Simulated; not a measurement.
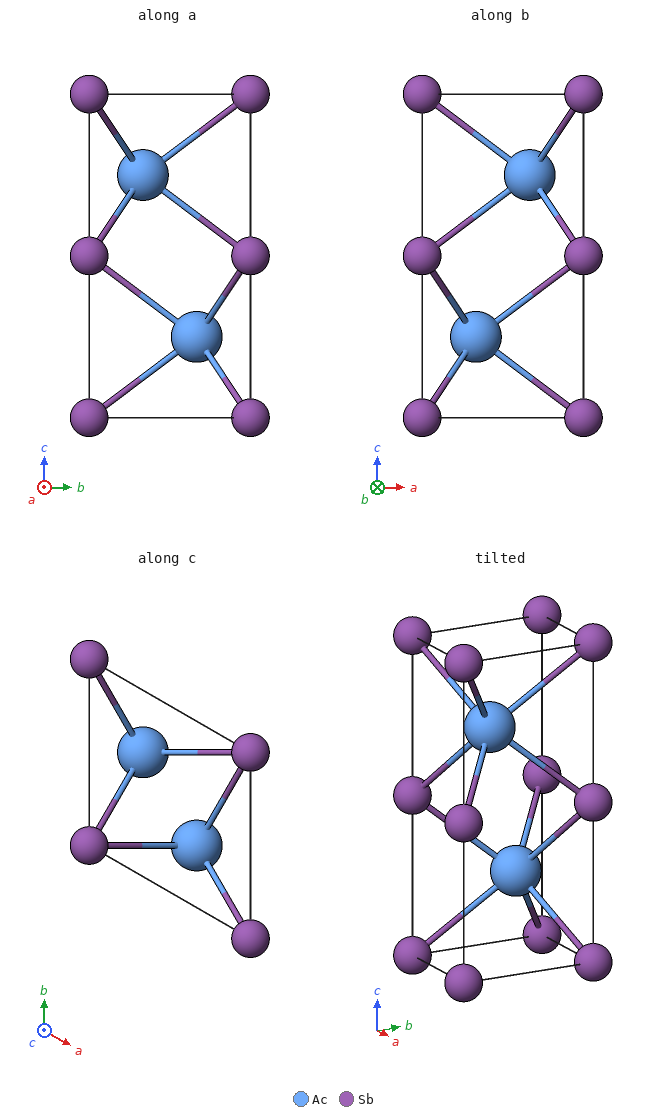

The figure gives a ball-and-stick picture of the atoms, viewed along the a axis, along the b axis, along the c axis and slightly off an axis. Atoms at the boundary of the conventional unit cell (the box) are drawn once for each face, edge or corner they touch.

Lattice parameters: a = 4.766 Å, b = 4.766 Å, c = 8.278 Å, α = 90.00°, β = 90.00°, γ = 120.00°. Put a along x and b in the xy plane.

**Write down what is shown as a POSCAR file.**

```
Ac Sb
1.0
     4.766    0.000    0.000
    -2.383    4.127    0.000
     0.000    0.000    8.278
Ac Sb
2 2
Direct
  0.3333 0.6667 0.2500
  0.6667 0.3333 0.7500
  0.0000 0.0000 0.0000
  0.0000 0.0000 0.5000
```

Origin of the cell: a structure type filled with these elements by a generator (whether the compound takes this form wasn't checked). It was relaxed with DFT PBE, scalar-relativistic, plane waves, PAW under a constraint or pressure on the cell, so some stress remains.

The PBE fixed-volume relaxation behind this (4 atoms in its input) took 48 s (wall time) on 2 threads (processor not recorded). The program was a development build.
